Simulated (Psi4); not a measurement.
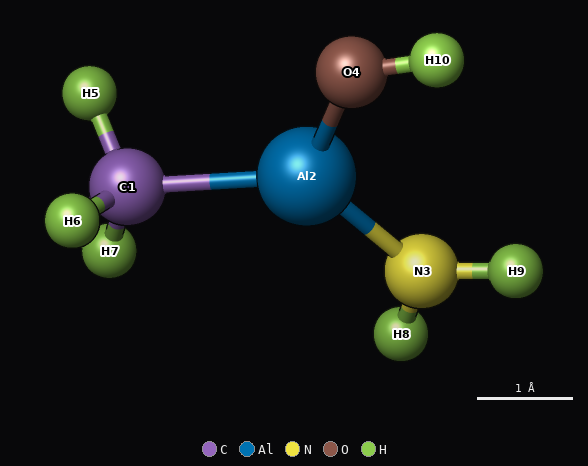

**Figure 1.** The structure as given in the input (ball-and-stick view, seen at a tilt; atoms are numbered from 1 in the order of the input). Sticks mark near contacts. Bond lengths as drawn: Al–C 1.94 Å, Al–N 1.77 Å, Al–O 1.70 Å, C–H 1.09 Å, H–N 1.01 Å and H–O 0.95 Å.

CH6AlNO: energy and gradient calculation

System: CH6AlNO, SMILES [CH3][Al]([NH2])[OH].
Method: PBE/cc-pVDZ, RKS (Psi4 1.11).

The geometry comes from this level: PBE0-D4/def2-TZVP.

**The input (input.in)**
```
memory 1600 MB

molecule {
  0 1
  C     -1.256300     1.059400    -0.079900
  Al     0.360100    -0.011800    -0.153900
  N      0.497500    -1.553400     0.706800
  O      1.665800     0.571500    -1.074400
  H     -1.627800     1.276900    -1.085300
  H     -1.064700     2.023600     0.399900
  H     -2.058000     0.565600     0.474700
  H     -0.239800    -1.950800     1.265800
  H      1.301300    -2.159000     0.719500
  H      2.504900     0.126700    -1.170100
  symmetry c1
}

set {
  basis    cc-pVDZ
  scf_type df
  guess    core
}

e_tot, wfn = gradient('pbe', return_wfn=True)
```

Run on 1 thread of AMD EPYC (Zen 3), 24 GiB of memory available, shared host.

Launch command:
```bash
psi4 input.in input.out -n 1
```

**The program's output**
```
Psi4 1.11 release

gradient() will perform analytic gradient computation.

   => Loading Basis Set <=

    Name: CC-PVDZ
    Role: ORBITAL
    Keyword: BASIS

         ---------------------------------------------------------
                                   SCF
                              RKS Reference
                        1 Threads,   1525 MiB Core
         ---------------------------------------------------------

  ==> Geometry <==

    Molecular point group: c1
    Full point group: C1

    Geometry (in Angstrom), charge = 0, multiplicity = 1:

       Center              X                  Y                   Z               Mass
    ------------   -----------------  -----------------  -----------------  -----------------
         C           -1.616945274190     1.063862146547     0.077239086434    12.000000000000
         AL          -0.000545274190    -0.007337853453     0.003239086434    26.981538530000
         N            0.136854725810    -1.548937853453     0.863939086434    14.003074004430
         O            1.305154725810     0.575962146547    -0.917260913566    15.994914619570
         H           -1.988445274190     1.281362146547    -0.928160913566     1.007825032230
         H           -1.425345274190     2.028062146547     0.557039086434     1.007825032230
         H           -2.418645274190     0.570062146547     0.631839086434     1.007825032230
         H           -0.600445274190    -1.946337853453     1.422939086434     1.007825032230
         H            0.940654725810    -2.154537853453     0.876639086434     1.007825032230
         H            2.144254725810     0.131162146547    -1.012960913566     1.007825032230

  Running in c1 symmetry.

  Rotational constants: A =      0.20665  B =      0.18084  C =      0.09819 [cm^-1]
  Rotational constants: A =   6195.34407  B =   5421.47523  C =   2943.59883 [MHz]
  Nuclear repulsion =  157.806078875420610

  Charge       = 0
  Multiplicity = 1
  Electrons    = 40
  Nalpha       = 20
  Nbeta        = 20

  ==> Algorithm <==

  SCF Algorithm Type is DF.
  DIIS enabled.
  MOM disabled.
  Fractional occupation disabled.
  Guess Type is CORE.
  Energy threshold   = 1.00e-08
  Density threshold  = 1.00e-08
  Integral threshold = 1.00e-12

  ==> Primary Basis <==

  Basis Set: CC-PVDZ
    Blend: CC-PVDZ
    Number of shells: 44
    Number of basis functions: 90
    Number of Cartesian functions: 94
    Spherical Harmonics?: true
    Max angular momentum: 2

  ==> DFT Potential <==

   => LibXC <=

    Version 7.1.2

   => Composite Functional: PBE <=

    PBE GGA Exchange-Correlation Functional

    Deriv               =              1
    GGA                 =           TRUE
    Meta                =          FALSE

    Exchange Hybrid     =          FALSE
    MP2 Hybrid          =          FALSE

   => Exchange Functionals <=

    1.0000     XC_GGA_X_PBE

   => Correlation Functionals <=

    1.0000     XC_GGA_C_PBE

   => LibXC Density Thresholds  <==

    XC_GGA_C_PBE:  1.00E-12
    XC_GGA_X_PBE:  1.00E-15

   => Molecular Quadrature <=

    Radial Scheme          =       TREUTLER
    Pruning Scheme         =           NONE
    Nuclear Scheme         =       TREUTLER

    Blocking Scheme        =         OCTREE
    BS radius alpha        =              1
    Pruning alpha          =              1
    Radial Points          =             75
    Spherical Points       =            302
    Total Points           =         216648
    Total Blocks           =           1653
    Max Points             =            255
    Max Functions          =             90
    Weights Tolerance      =       1.00E-15

   => Loading Basis Set <=

    Name: (CC-PVDZ AUX)
    Role: JKFIT
    Keyword: DF_BASIS_SCF

  ==> Integral Setup <==

  DFHelper Memory: AOs need 0.031 GiB; user supplied 0.688 GiB.
  SCF_SUBTYPE=INCORE selected. In-core MEM_DF algorithm will be used.
  Using in-core AOs.

  ==> MemDFJK: Density-Fitted J/K Matrices <==

    J tasked:                   Yes
    K tasked:                    No
    wK tasked:                   No
    Memory [MiB]:               704
    Algorithm:                 Core
    Schwarz Cutoff:           1E-12
    Mask sparsity (%):       0.2716
    Fitting Condition:        1E-10

   => Auxiliary Basis Set <=

  Basis Set: (CC-PVDZ AUX)
    Blend: CC-PVDZ-JKFIT
    Number of shells: 162
    Number of basis functions: 460
    Number of Cartesian functions: 523
    Spherical Harmonics?: true
    Max angular momentum: 3

  Cached 100.0% of DFT collocation blocks in 0.430 [GiB].

  Minimum eigenvalue in the overlap matrix is 1.5127940413E-02.
  Reciprocal condition number of the overlap matrix is 2.9334049168E-03.
    Using symmetric orthogonalization.

  ==> Pre-Iterations <==

  SCF Guess: Core (One-Electron) Hamiltonian.

   -------------------------------------------------------
    Irrep   Nso     Nmo     Nalpha   Nbeta   Ndocc  Nsocc
   -------------------------------------------------------
     A         90      90      20      20      20       0
   -------------------------------------------------------
    Total      90      90      20      20      20       0
   -------------------------------------------------------

  ==> Iterations <==

                           Total Energy        Delta E     RMS |[F,P]|

   @DF-RKS iter   1:  -386.10464763278884   -3.86105e+02   5.07269e-02 DIIS/ADIIS
   @DF-RKS iter   2:  -335.83562324420336    5.02690e+01   6.59830e-02 DIIS/ADIIS
   @DF-RKS iter   3:  -397.76404199710396   -6.19284e+01   4.08858e-02 DIIS/ADIIS
   @DF-RKS iter   4:  -390.68027519070256    7.08377e+00   5.81715e-02 DIIS/ADIIS
   @DF-RKS iter   5:  -412.89205995362539   -2.22118e+01   1.60439e-02 DIIS/ADIIS
   @DF-RKS iter   6:  -412.42445776114602    4.67602e-01   1.71126e-02 DIIS/ADIIS
   @DF-RKS iter   7:  -413.81918263460551   -1.39472e+00   3.31682e-03 DIIS/ADIIS
   @DF-RKS iter   8:  -413.80792223271231    1.12604e-02   4.03583e-03 DIIS/ADIIS
   @DF-RKS iter   9:  -413.86492810895487   -5.70059e-02   5.17454e-04 DIIS/ADIIS
   @DF-RKS iter  10:  -413.86585607587199   -9.27967e-04   1.62857e-04 DIIS/ADIIS
   @DF-RKS iter  11:  -413.86595439703285   -9.83212e-05   5.62186e-05 DIIS
   @DF-RKS iter  12:  -413.86596723527299   -1.28382e-05   1.37910e-05 DIIS
   @DF-RKS iter  13:  -413.86596804057388   -8.05301e-07   1.10903e-06 DIIS
   @DF-RKS iter  14:  -413.86596804549720   -4.92332e-09   2.08054e-07 DIIS
   @DF-RKS iter  15:  -413.86596804568569   -1.88493e-10   3.46304e-08 DIIS
   @DF-RKS iter  16:  -413.86596804569149   -5.79803e-12   6.72952e-09 DIIS
  Energy and wave function converged.

  ==> Post-Iterations <==

   Electrons on quadrature grid:
      Ntotal   =   39.9999897222 ; deviation = -1.028e-05

    Orbital Energies [Eh]
    ---------------------

    Doubly Occupied:

       1A    -55.369055     2A    -18.729509     3A    -13.957799
       4A     -9.862260     5A     -3.909639     6A     -2.516021
       7A     -2.511987     8A     -2.509521     9A     -0.867201
      10A     -0.739104    11A     -0.602135    12A     -0.431501
      13A     -0.416708    14A     -0.362157    15A     -0.337089
      16A     -0.334668    17A     -0.261615    18A     -0.252676
      19A     -0.252387    20A     -0.202461

    Virtual:

      21A     -0.007254    22A      0.008713    23A      0.047452
      24A      0.059278    25A      0.094690    26A      0.105999
      27A      0.115975    28A      0.133657    29A      0.134975
      30A      0.166744    31A      0.227091    32A      0.248660
      33A      0.279634    34A      0.299838    35A      0.313809
      36A      0.346049    37A      0.408179    38A      0.457419
      39A      0.510900    40A      0.520288    41A      0.556182
      42A      0.579576    43A      0.612322    44A      0.624918
      45A      0.630622    46A      0.670601    47A      0.703704
      48A      0.752975    49A      0.768376    50A      0.850776
      51A      0.907692    52A      0.970817    53A      1.018176
      54A      1.020454    55A      1.074456    56A      1.123127
      57A      1.206362    58A      1.240429    59A      1.277031
      60A      1.332352    61A      1.375473    62A      1.409173
      63A      1.448448    64A      1.523865    65A      1.588105
      66A      1.606181    67A      1.641477    68A      1.649881
      69A      1.690520    70A      1.757648    71A      1.886399
      72A      1.935096    73A      1.959509    74A      2.002048
      75A      2.054192    76A      2.076159    77A      2.083267
      78A      2.109308    79A      2.182273    80A      2.352241
      81A      2.375192    82A      2.391044    83A      2.413472
      84A      2.587603    85A      2.688865    86A      2.716943
      87A      2.851597    88A      2.873285    89A      2.916441
      90A      3.593833

    Final Occupation by Irrep:
              A
    DOCC [    20 ]
    NA   [    20 ]
    NB   [    20 ]

  @DF-RKS Final Energy:  -413.86596804569149

   => Energetics <=

    Nuclear Repulsion Energy =            157.8060788754206101
    One-Electron Energy =                -884.8784673198944120
    Two-Electron Energy =                 354.7970446810005569
    DFT Exchange-Correlation Energy =     -41.5906242822183074
    Empirical Dispersion Energy =           0.0000000000000000
    VV10 Nonlocal Energy =                  0.0000000000000000
    Total Energy =                       -413.8659680456914884

Computation Completed

Properties will be evaluated at   0.000000,   0.000000,   0.000000 [a0]

Properties computed using the SCF density matrix

 Multipole Moments:

 ------------------------------------------------------------------------------------
     Multipole            Electronic (a.u.)      Nuclear  (a.u.)        Total (a.u.)
 ------------------------------------------------------------------------------------

 L = 1.  Multiply by 2.5417464519 to convert [e a0] to [Debye]
 Dipole X            :          3.2933732           -3.1322418            0.1611315
 Dipole Y            :         -0.5909637           -0.0705135           -0.6614772
 Dipole Z            :         -1.1103202            1.4406581            0.3303380
 Magnitude           :                                                    0.7567289

 ------------------------------------------------------------------------------------

	total time  =          9 seconds =       0.15 minutes

         ------------------------------------------------------------
                                   SCF GRAD
         ------------------------------------------------------------

  ==> Geometry <==

    Molecular point group: c1
    Full point group: C1

    Geometry (in Angstrom), charge = 0, multiplicity = 1:

       Center              X                  Y                   Z               Mass
    ------------   -----------------  -----------------  -----------------  -----------------
         C           -1.616945274190     1.063862146547     0.077239086434    12.000000000000
         AL          -0.000545274190    -0.007337853453     0.003239086434    26.981538530000
         N            0.136854725810    -1.548937853453     0.863939086434    14.003074004430
         O            1.305154725810     0.575962146547    -0.917260913566    15.994914619570
         H           -1.988445274190     1.281362146547    -0.928160913566     1.007825032230
         H           -1.425345274190     2.028062146547     0.557039086434     1.007825032230
         H           -2.418645274190     0.570062146547     0.631839086434     1.007825032230
         H           -0.600445274190    -1.946337853453     1.422939086434     1.007825032230
         H            0.940654725810    -2.154537853453     0.876639086434     1.007825032230
         H            2.144254725810     0.131162146547    -1.012960913566     1.007825032230

  Nuclear repulsion =  157.806078875420610

  ==> Basis Set <==

  Basis Set: CC-PVDZ
    Blend: CC-PVDZ
    Number of shells: 44
    Number of basis functions: 90
    Number of Cartesian functions: 94
    Spherical Harmonics?: true
    Max angular momentum: 2

  ==> DFJKGrad: Density-Fitted SCF Gradients <==

    Gradient:                    1
    J tasked:                  Yes
    K tasked:                   No
    wK tasked:                  No
    Integrals threads:           1
    Memory [MiB]:             1144
    Schwarz Cutoff:          1E-12
    Fitting Condition:       1E-10

   => Auxiliary Basis Set <=

  Basis Set: (CC-PVDZ AUX)
    Blend: CC-PVDZ-JKFIT
    Number of shells: 162
    Number of basis functions: 460
    Number of Cartesian functions: 523
    Spherical Harmonics?: true
    Max angular momentum: 3

  ==> DFT Potential <==

   => LibXC <=

    Version 7.1.2

   => Composite Functional: PBE <=

    PBE GGA Exchange-Correlation Functional

    Deriv               =              1
    GGA                 =           TRUE
    Meta                =          FALSE

    Exchange Hybrid     =          FALSE
    MP2 Hybrid          =          FALSE

   => Exchange Functionals <=

    1.0000     XC_GGA_X_PBE

   => Correlation Functionals <=

    1.0000     XC_GGA_C_PBE

   => LibXC Density Thresholds  <==

    XC_GGA_C_PBE:  1.00E-12
    XC_GGA_X_PBE:  1.00E-15

   => Molecular Quadrature <=

    Radial Scheme          =       TREUTLER
    Pruning Scheme         =           NONE
    Nuclear Scheme         =       TREUTLER

    Blocking Scheme        =         OCTREE
    BS radius alpha        =              1
    Pruning alpha          =              1
    Radial Points          =             75
    Spherical Points       =            302
    Total Points           =         216648
    Total Blocks           =           1653
    Max Points             =            255
    Max Functions          =             90
    Weights Tolerance      =       1.00E-15

  -Total Gradient:
     Atom            X                  Y                   Z
    ------   -----------------  -----------------  -----------------
       1       -0.003745375704     0.002665757646     0.000290269849
       2        0.013790987571    -0.000022553770    -0.006157862303
       3        0.000157696633    -0.001718025621     0.000996719076
       4       -0.003936995993    -0.016722438463     0.011802839040
       5        0.003527502116    -0.001967725660     0.009904325322
       6       -0.002163014170    -0.009402143696    -0.004767637566
       7        0.007784434695     0.004792096334    -0.005374639050
       8        0.010010925333     0.005913241129    -0.007886450884
       9       -0.010978411564     0.008933266368    -0.000557426787
      10       -0.014176831880     0.007435636579     0.001686283981

	total time  =          2 seconds =       0.03 minutes

    Psi4 run time: 0:00:11.01
```

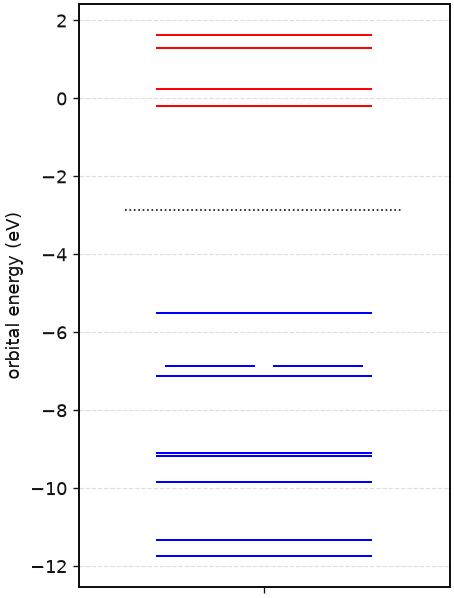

**Figure 2.** Orbital energies near the frontier; the dotted line parts filled from empty levels, and levels within 0.02 eV of each other stand side by side. Highest filled −5.51 eV, lowest empty −0.20 eV, 5.31 eV apart.

**Summary**

```tsv
quantity	value
outcome	converged
total energy	−413.865968 hartree
basis functions	90
largest force	1.072 eV/Å
HOMO	−5.51 eV
LUMO	−0.20 eV
dipole moment	1.92 D
wall time	12 s
peak memory	0.69 GiB
```
